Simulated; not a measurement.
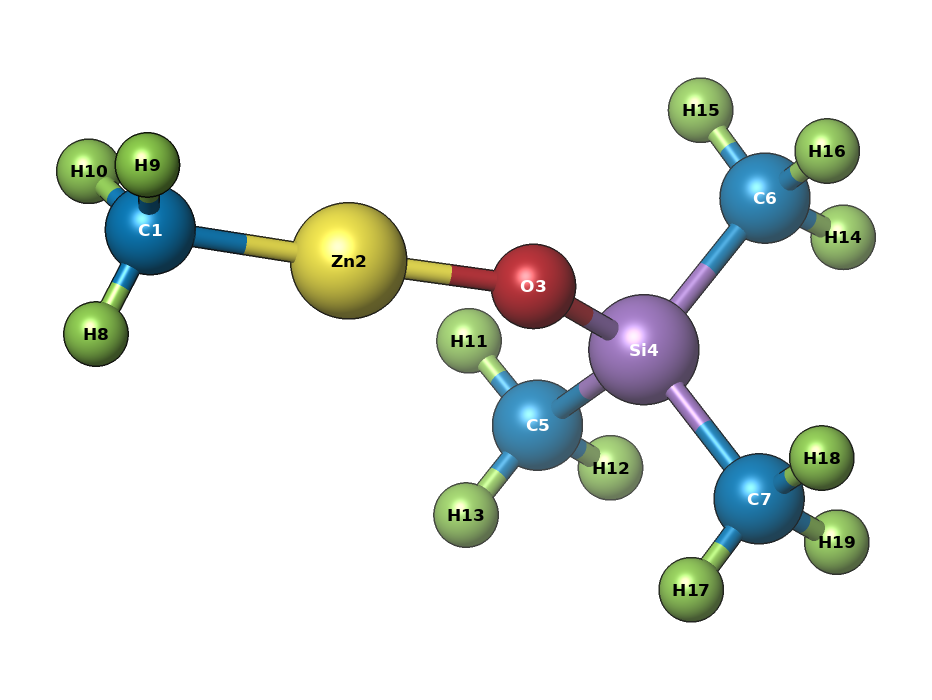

Figure made from data computed with an electronic-structure code.

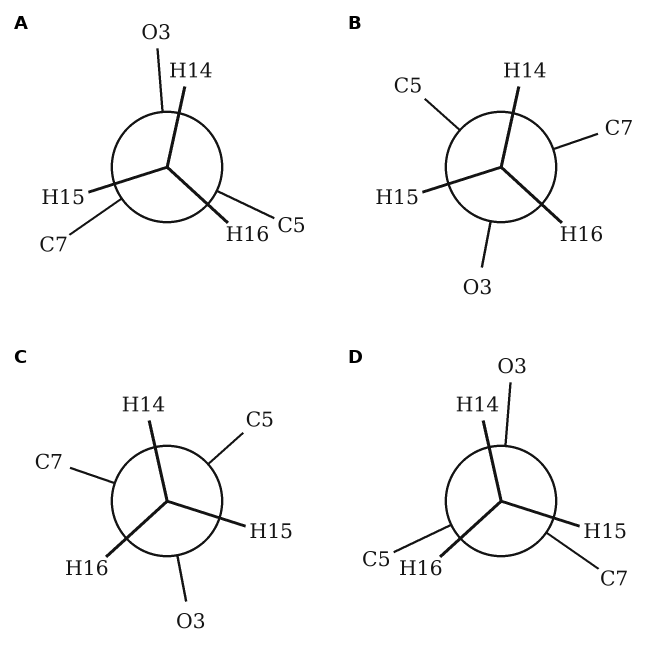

Depth is shown by fading: the farther an atom, the more it takes the colour of the background. Bonds that would overlap in a projection are set slightly apart. Charge +1, doublet. Geometry: the geometry of the neutral molecule.

Which Newman projection shows the view along C6–Si4, with C6 in front?

Answer. B. The torsion angle H14–C6–Si4–O3 is 178°, antiperiplanar (anti).

Timing: the PBE-D4/def2-TZVPP run behind this (19 atoms in its input) took 23 s on one NVIDIA H100 GPU, with 2 threads (processor not recorded). The GPU was shared with other jobs. The program was a development build.
